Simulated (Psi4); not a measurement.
# Geometry relaxation, with input and output: CH₄AlO₂ (part 1 of 2)

- system: CH₄AlO₂, multiplicity 2, SMILES C[O][Al][OH]
- method: PBE0/def2-SVP, UKS, dispersion D3(BJ) (Psi4 1.11)

The atoms were displaced at random from an optimised geometry.

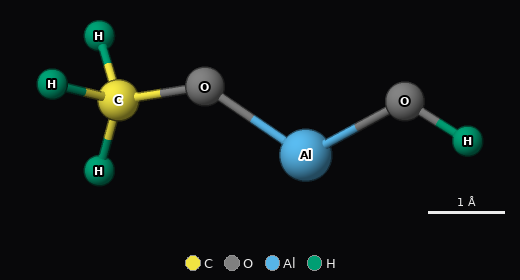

Fig. 1: The input geometry (ball-and-stick view, seen at a tilt). Sticks mark near contacts. Bond lengths as drawn: Al–O 1.64 to 1.74 Å, C–H 1.06 to 1.14 Å, C–O 1.31 Å and H–O 1.00 Å.

### Input (run_ase.py)
```python
import numpy as np
from ase.calculators.psi4 import Psi4
from ase import Atoms
from ase.optimize import LBFGS

atoms = Atoms(['C', 'O', 'Al', 'O', 'H', 'H', 'H', 'H'], positions=[
    [0.306768, 1.243543, -0.680103],
    [-0.018101, 0.290538, 0.159459],
    [-0.086962, -1.351576, 0.123550],
    [-0.618192, -2.207553, 1.542082],
    [0.621643, 1.029509, -1.669223],
    [-0.526577, 1.976592, -0.828223],
    [0.994323, 2.019739, -0.210461],
    [-0.652611, -3.207726, 1.553801],
])
calc = Psi4(atoms=atoms, method='pbe0-d3bj', basis='def2-SVP', memory='1600MB', num_threads=1, charge=0, multiplicity=2, label='psi4-calc', reference='uks')
atoms.calc = calc

opt = LBFGS(atoms)
done = opt.run(fmax=0.01, steps=60)
print('converged:', done)
for s, p in zip(atoms.symbols, atoms.positions):
    print(f'{s:2s} {p[0]:12.6f} {p[1]:12.6f} {p[2]:12.6f}')
```

Run on 1 thread of Intel Xeon @ 2.50GHz (Skylake/Cascade Lake), 160 GiB of memory available, shared host.

Run as:
```bash
python run_ase.py
```

### The program's output
```
gradient() will perform analytic gradient computation.

   => Loading Basis Set <=

    Name: DEF2-SVP
    Role: ORBITAL
    Keyword: BASIS

   => PBE0-D3(BJ): Empirical Dispersion <=

        s6 =       1.000000
        s8 =       1.217700
        a1 =       0.414500
        a2 =       4.859300

         ---------------------------------------------------------
                                   SCF
                              UKS Reference
                        1 Threads,   1525 MiB Core
         ---------------------------------------------------------

  ==> Geometry <==

    Molecular point group: c1
    Full point group: C1

    Geometry (in Angstrom), charge = 0, multiplicity = 2:

       Center              X                  Y                   Z               Mass
    ------------   -----------------  -----------------  -----------------  -----------------
         C            0.390797168492     2.042929815227    -0.936298570313    12.000000000000
         O            0.082615054201     0.947126606540    -0.148130909680    15.994914619570
         AL           0.035514439056    -0.747398780898    -0.167451536576    26.981538530000
         O           -0.490517741493    -1.511891375400     1.267255365365    15.994914619570
         H            0.771826933461     1.765705447195    -1.937680250076     1.007825032230
         H           -0.499592127744     2.679446120849    -1.086541085505     1.007825032230
         H            1.162038849683     2.667817806834    -0.451406080150     1.007825032230
         H           -0.564511146398    -2.465163129140     1.345677157583     1.007825032230

  Running in c1 symmetry.

  Rotational constants: A =      1.10686  B =      0.09429  C =      0.08834 [cm^-1]
  Rotational constants: A =  33182.90117  B =   2826.80097  C =   2648.43923 [MHz]
  Nuclear repulsion =  148.466166105460616

  Charge       = 0
  Multiplicity = 2
  Electrons    = 39
  Nalpha       = 20
  Nbeta        = 19

  ==> Algorithm <==

  SCF Algorithm Type is DF.
  DIIS enabled.
  MOM disabled.
  Fractional occupation disabled.
  Guess Type is SAD.
  Energy threshold   = 1.00e-08
  Density threshold  = 1.00e-08
  Integral threshold = 1.00e-12

  ==> Primary Basis <==

  Basis Set: DEF2-SVP
    Blend: DEF2-SVP
    Number of shells: 38
    Number of basis functions: 80
    Number of Cartesian functions: 84
    Spherical Harmonics?: true
    Max angular momentum: 2

  ==> DFT Potential <==

   => LibXC <=

    Version 7.1.2

   => Composite Functional: PBE0-D3BJ2B <=

    PBE0-d3bj2b Hyb-GGA Exchange-Correlation Functional

    Deriv               =              1
    GGA                 =           TRUE
    Meta                =          FALSE

    Exchange Hybrid     =           TRUE
    MP2 Hybrid          =          FALSE

   => Exchange Functionals <=

    0.7500   Perdew, Burke & Ernzerhof

   => Exact (HF) Exchange <=

    0.2500               HF

   => Correlation Functionals <=

    1.0000   Perdew, Burke & Ernzerhof

   => LibXC Density Thresholds  <==

    XC_HYB_GGA_XC_PBEH:  1.00E-15

   => Molecular Quadrature <=

    Radial Scheme          =       TREUTLER
    Pruning Scheme         =           NONE
    Nuclear Scheme         =       TREUTLER

    Blocking Scheme        =         OCTREE
    BS radius alpha        =              1
    Pruning alpha          =              1
    Radial Points          =             75
    Spherical Points       =            302
    Total Points           =         173956
    Total Blocks           =           1370
    Max Points             =            256
    Max Functions          =             78
    Weights Tolerance      =       1.00E-15

   => Loading Basis Set <=

    Name: (DEF2-SVP AUX)
    Role: JKFIT
    Keyword: DF_BASIS_SCF

  ==> Integral Setup <==

  DFHelper Memory: AOs need 0.022 GiB; user supplied 0.823 GiB.
  SCF_SUBTYPE=INCORE selected. In-core MEM_DF algorithm will be used.
  Using in-core AOs.

  ==> MemDFJK: Density-Fitted J/K Matrices <==

    J tasked:                   Yes
    K tasked:                   Yes
    wK tasked:                   No
    Memory [MiB]:               842
    Algorithm:                 Core
    Schwarz Cutoff:           1E-12
    Mask sparsity (%):       6.1875
    Fitting Condition:        1E-10

   => Auxiliary Basis Set <=

  Basis Set: (DEF2-SVP AUX)
    Blend: DEF2-UNIVERSAL-JKFIT
    Number of shells: 137
    Number of basis functions: 429
    Number of Cartesian functions: 510
    Spherical Harmonics?: true
    Max angular momentum: 4

  Cached 100.0% of DFT collocation blocks in 0.295 [GiB].

  Minimum eigenvalue in the overlap matrix is 1.1719910823E-02.
  Reciprocal condition number of the overlap matrix is 2.3004138723E-03.
    Using symmetric orthogonalization.

  ==> Pre-Iterations <==

  SCF Guess: Superposition of Atomic Densities via on-the-fly atomic UHF (no occupation information).

   -------------------------
    Irrep   Nso     Nmo
   -------------------------
     A         80      80
   -------------------------
    Total      80      80
   -------------------------

  ==> Iterations <==

                           Total Energy        Delta E     RMS |[F,P]|

   @DF-UKS iter SAD:  -432.07998611705801   -4.32080e+02   0.00000e+00
   @DF-UKS iter   1:  -432.50696909663179   -4.26983e-01   1.18521e-02 ADIIS/DIIS
   @DF-UKS iter   2:  -431.44401779528431    1.06295e+00   2.22335e-02 ADIIS/DIIS
   @DF-UKS iter   3:  -432.88396236269654   -1.43994e+00   1.68095e-03 ADIIS/DIIS
   @DF-UKS iter   4:  -432.89084470444027   -6.88234e-03   9.48653e-04 ADIIS/DIIS
   @DF-UKS iter   5:  -432.89304793834157   -2.20323e-03   3.07984e-04 ADIIS/DIIS
   @DF-UKS iter   6:  -432.89327031294863   -2.22375e-04   1.10689e-04 ADIIS/DIIS
   @DF-UKS iter   7:  -432.89330763369026   -3.73207e-05   2.19927e-05 DIIS
   @DF-UKS iter   8:  -432.89330959066422   -1.95697e-06   3.84218e-06 DIIS
   @DF-UKS iter   9:  -432.89330971348988   -1.22826e-07   1.24966e-06 DIIS
   @DF-UKS iter  10:  -432.89330972603602   -1.25461e-08   3.33691e-07 DIIS
   @DF-UKS iter  11:  -432.89330972711673   -1.08071e-09   9.94894e-08 DIIS
   @DF-UKS iter  12:  -432.89330972716556   -4.88285e-11   1.61047e-08 DIIS
   @DF-UKS iter  13:  -432.89330972716823   -2.67164e-12   4.73124e-09 DIIS
  Energy and wave function converged.

  ==> Post-Iterations <==

   Electrons on quadrature grid:
      Nalpha   =   20.0000179671 ; deviation = 1.797e-05
      Nbeta    =   19.0000166445 ; deviation = 1.664e-05
      Ntotal   =   39.0000346117 ; deviation = 3.461e-05

   @Spin Contamination Metric:   2.012586548E-03
   @S^2 Expected:                7.500000000E-01
   @S^2 Observed:                7.520125865E-01
   @S   Expected:                5.000000000E-01
   @S   Observed:                5.000000000E-01

    Orbital Energies [Eh]
    ---------------------

    Alpha Occupied:

       1A    -56.158409     2A    -19.191589     3A    -19.190792
       4A    -10.275472     5A     -4.191364     6A     -2.725422
       7A     -2.724540     8A     -2.720290     9A     -1.005052
      10A     -0.978760    11A     -0.679961    12A     -0.516500
      13A     -0.481155    14A     -0.450984    15A     -0.448123
      16A     -0.365754    17A     -0.331499    18A     -0.306972
      19A     -0.290059    20A     -0.211179

    Alpha Virtual:

      21A     -0.013659    22A      0.044649    23A      0.065290
      24A      0.101197    25A      0.132024    26A      0.154650
      27A      0.167464    28A      0.169357    29A      0.215969
      30A      0.317809    31A      0.348554    32A      0.430582
      33A      0.441552    34A      0.460341    35A      0.488071
      36A      0.497419    37A      0.515972    38A      0.588741
      39A      0.658546    40A      0.672085    41A      0.680595
      42A      0.682950    43A      0.725967    44A      0.789973
      45A      0.867861    46A      1.007338    47A      1.040094
      48A      1.047878    49A      1.054153    50A      1.151651
      51A      1.223113    52A      1.320674    53A      1.355581
      54A      1.481844    55A      1.499616    56A      1.541229
      57A      1.588656    58A      1.747889    59A      1.761006
      60A      1.771907    61A      1.835900    62A      1.866560
      63A      1.994296    64A      2.250070    65A      2.264302
      66A      2.315650    67A      2.333101    68A      2.655338
      69A      2.666295    70A      2.723463    71A      2.743161
      72A      2.868913    73A      2.881341    74A      2.885036
      75A      2.988295    76A      3.074495    77A      3.102738
      78A      3.236767    79A      3.402096    80A      3.723540

    Beta Occupied:

       1A    -56.155707     2A    -19.189056     3A    -19.187772
       4A    -10.275497     5A     -4.186599     6A     -2.722064
       7A     -2.718035     8A     -2.717434     9A     -1.000148
      10A     -0.971728    11A     -0.677957    12A     -0.511960
      13A     -0.475782    14A     -0.450767    15A     -0.446319
      16A     -0.347595    17A     -0.329112    18A     -0.296520
      19A     -0.289137

    Beta Virtual:

      20A     -0.088612    21A      0.019421    22A      0.060257
      23A      0.078672    24A      0.109362    25A      0.138017
      26A      0.155111    27A      0.175847    28A      0.196667
      29A      0.221620    30A      0.336439    31A      0.360448
      32A      0.453894    33A      0.475675    34A      0.485201
      35A      0.501983    36A      0.506428    37A      0.525803
      38A      0.592144    39A      0.661647    40A      0.672680
      41A      0.681647    42A      0.689553    43A      0.733738
      44A      0.800047    45A      0.875999    46A      1.009198
      47A      1.042137    48A      1.054130    49A      1.064199
      50A      1.155753    51A      1.229268    52A      1.323784
      53A      1.357070    54A      1.486189    55A      1.499975
      56A      1.541386    57A      1.591315    58A      1.748107
      59A      1.763211    60A      1.772453    61A      1.836893
      62A      1.866600    63A      1.995803    64A      2.250975
      65A      2.265529    66A      2.316319    67A      2.334017
      68A      2.659553    69A      2.666866    70A      2.730191
      71A      2.747777    72A      2.870294    73A      2.884046
      74A      2.891557    75A      2.989110    76A      3.075101
      77A      3.109987    78A      3.242935    79A      3.405257
      80A      3.725812

    Final Occupation by Irrep:
              A
    DOCC [    19 ]
    SOCC [     1 ]
    NA   [    20 ]
    NB   [    19 ]

  @DF-UKS Final Energy:  -432.89330972716823

   => Energetics <=

    Nuclear Repulsion Energy =            148.4661661054606157
    One-Electron Energy =                -893.6290855463305434
    Two-Electron Energy =                 344.4527236968932016
    DFT Exchange-Correlation Energy =     -32.1793703791923420
    Empirical Dispersion Energy =          -0.0037436039991896
    VV10 Nonlocal Energy =                  0.0000000000000000
    Total Energy =                       -432.8933097271682300

  UHF NO Occupations:
  HONO-2 :   18  A 1.9995835
  HONO-1 :   19  A 1.9995335
  HONO-0 :   20  A 1.0000000
  LUNO+0 :   21  A 0.0004665
  LUNO+1 :   22  A 0.0004165
  LUNO+2 :   23  A 0.0000944
  LUNO+3 :   24  A 0.0000082

Computation Completed

Properties will be evaluated at   0.000000,   0.000000,   0.000000 [a0]

Properties computed using the SCF density matrix

 Multipole Moments:

 ------------------------------------------------------------------------------------
     Multipole            Electronic (a.u.)      Nuclear  (a.u.)        Total (a.u.)
 ------------------------------------------------------------------------------------

 L = 1.  Multiply by 2.5417464519 to convert [e a0] to [Debye]
 Dipole X            :         -0.5982040            0.7804791            0.1822751
 Dipole Y            :         -5.4338533            5.0476150           -0.3862383
 Dipole Z            :          1.2491839           -1.8360882           -0.5869043
 Magnitude           :                                                    0.7258518

 ------------------------------------------------------------------------------------

	total time  =         11 seconds =       0.18 minutes

         ------------------------------------------------------------
                                   SCF GRAD
         ------------------------------------------------------------

  ==> Geometry <==

    Molecular point group: c1
    Full point group: C1

    Geometry (in Angstrom), charge = 0, multiplicity = 2:

       Center              X                  Y                   Z               Mass
    ------------   -----------------  -----------------  -----------------  -----------------
         C            0.390797168492     2.042929815227    -0.936298570313    12.000000000000
         O            0.082615054201     0.947126606540    -0.148130909680    15.994914619570
         AL           0.035514439056    -0.747398780898    -0.167451536576    26.981538530000
         O           -0.490517741493    -1.511891375400     1.267255365365    15.994914619570
         H            0.771826933461     1.765705447195    -1.937680250076     1.007825032230
         H           -0.499592127744     2.679446120849    -1.086541085505     1.007825032230
         H            1.162038849683     2.667817806834    -0.451406080150     1.007825032230
         H           -0.564511146398    -2.465163129140     1.345677157583     1.007825032230

  Nuclear repulsion =  148.466166105460616

  ==> Basis Set <==

  Basis Set: DEF2-SVP
    Blend: DEF2-SVP
    Number of shells: 38
    Number of basis functions: 80
    Number of Cartesian functions: 84
    Spherical Harmonics?: true
    Max angular momentum: 2

  ==> DFJKGrad: Density-Fitted SCF Gradients <==

    Gradient:                    1
    J tasked:                  Yes
    K tasked:                  Yes
    wK tasked:                  No
    Integrals threads:           1
    Memory [MiB]:             1144
    Schwarz Cutoff:          1E-12
    Fitting Condition:       1E-10

   => Auxiliary Basis Set <=

  Basis Set: (DEF2-SVP AUX)
    Blend: DEF2-UNIVERSAL-JKFIT
    Number of shells: 137
    Number of basis functions: 429
    Number of Cartesian functions: 510
    Spherical Harmonics?: true
    Max angular momentum: 4

  ==> DFT Potential <==

   => LibXC <=

    Version 7.1.2

   => Composite Functional: PBE0-D3BJ2B <=

    PBE0-d3bj2b Hyb-GGA Exchange-Correlation Functional

    Deriv               =              1
    GGA                 =           TRUE
    Meta                =          FALSE

    Exchange Hybrid     =           TRUE
    MP2 Hybrid          =          FALSE

   => Exchange Functionals <=

    0.7500   Perdew, Burke & Ernzerhof

   => Exact (HF) Exchange <=

    0.2500               HF

   => Correlation Functionals <=

    1.0000   Perdew, Burke & Ernzerhof

   => LibXC Density Thresholds  <==

    XC_HYB_GGA_XC_PBEH:  1.00E-15

   => Molecular Quadrature <=

    Radial Scheme          =       TREUTLER
    Pruning Scheme         =           NONE
    Nuclear Scheme         =       TREUTLER

    Blocking Scheme        =         OCTREE
    BS radius alpha        =              1
    Pruning alpha          =              1
    Radial Points          =             75
    Spherical Points       =            302
    Total Points           =         173956
    Total Blocks           =           1370
    Max Points             =            256
    Max Functions          =             78
    Weights Tolerance      =       1.00E-15

  -Total Gradient:
     Atom            X                  Y                   Z
    ------   -----------------  -----------------  -----------------
       1        0.000009079406    -0.000055277909     0.000013310697
       2       -0.000049954373    -0.000049057649    -0.000044498882
       3       -0.000000664481    -0.000035666118     0.000060581432
       4        0.000082568163     0.000043107654     0.000074885131
       5        0.000002500471    -0.000091818569     0.000025557579
       6       -0.000018448903    -0.000082532584     0.000041165859
       7        0.000005692632     0.000003493554     0.000001036453
       8       -0.000085500240     0.000047223858    -0.000036955534

	total time  =          2 seconds =       0.03 minutes
```

### Trajectory as extended XYZ (Å, eV, eV/Å), 29 frames, from step=0 to step=28
```
8
Properties=species:S:1:pos:R:3:forces:R:3 step=0 energy=-11779.17347
C     0.3068    1.2435   -0.6801   -0.1859   5.4454   0.4106
O    -0.0181    0.2905    0.1595   -0.4564  -0.9940   1.5531
Al   -0.0870   -1.3516    0.1235   -0.3181  -2.4570   0.6111
O    -0.6182   -2.2076    1.5421    0.1320  -1.4582  -0.4708
H     0.6216    1.0295   -1.6692    0.8241  -0.9091  -1.3774
H    -0.5266    1.9766   -0.8282   -0.3524  -0.5118  -0.1986
H     0.9943    2.0197   -0.2105    0.2730  -1.0380  -0.4369
H    -0.6526   -3.2077    1.5538    0.0819   1.9368  -0.0795
8
Properties=species:S:1:pos:R:3:forces:R:3 step=1 energy=-11779.51365
C     0.3070    1.3291   -0.6812   -0.1834  -0.6169  -0.1270
O    -0.0217    0.2841    0.1747    0.1838   1.0200  -0.2052
Al   -0.0886   -1.3789    0.1253   -0.0986  -1.1765   0.1422
O    -0.6134   -2.2206    1.5284    0.0890   0.5633  -0.1760
H     0.6363    1.0243   -1.6959    0.2508  -0.0887   0.2847
H    -0.5287    1.9770   -0.8380   -1.3681   0.5131  -0.2650
H     1.0011    2.0127   -0.2237    1.1520   0.2122   0.3331
H    -0.6486   -3.1723    1.5457   -0.0258  -0.4113   0.0226
8
Properties=species:S:1:pos:R:3:forces:R:3 step=2 energy=-11779.57325
C     0.3047    1.3338   -0.6824   -0.1815   0.0737  -0.1206
O    -0.0196    0.2994    0.1744    0.0513  -0.1553  -0.0261
Al   -0.0901   -1.3957    0.1280    0.0928   0.0381  -0.2426
O    -0.6115   -2.2122    1.5249   -0.0610  -0.1060   0.1906
H     0.6416    1.0249   -1.6947    0.1979  -0.0511   0.2737
H    -0.5473    1.9864   -0.8422   -0.8181   0.2289  -0.1989
H     1.0175    2.0171   -0.2202    0.7435  -0.0033   0.0790
H    -0.6483   -3.1710    1.5456   -0.0227  -0.0086   0.0491
8
Properties=species:S:1:pos:R:3:forces:R:3 step=3 energy=-11779.60281
C     0.3001    1.3420   -0.6840   -0.1628   0.3526   0.1590
O    -0.0181    0.3020    0.1760    0.0410  -0.2250  -0.1248
Al   -0.0889   -1.4017    0.1256    0.0848   0.2621  -0.1928
O    -0.6119   -2.2115    1.5283   -0.0369   0.0233   0.1345
H     0.6481    1.0243   -1.6888    0.1310  -0.0137   0.2101
H    -0.5707    1.9950   -0.8468   -0.2932  -0.0400  -0.1005
H     1.0387    2.0188   -0.2167    0.2684  -0.2152  -0.1426
H    -0.6485   -3.1683    1.5475   -0.0297  -0.1286   0.0595
```

The Psi4 run behind this (8 atoms in its input) took 6.1 min of wall time on one thread of Intel Xeon Platinum 8259CL (Skylake/Cascade Lake). The machine was shared with other jobs.
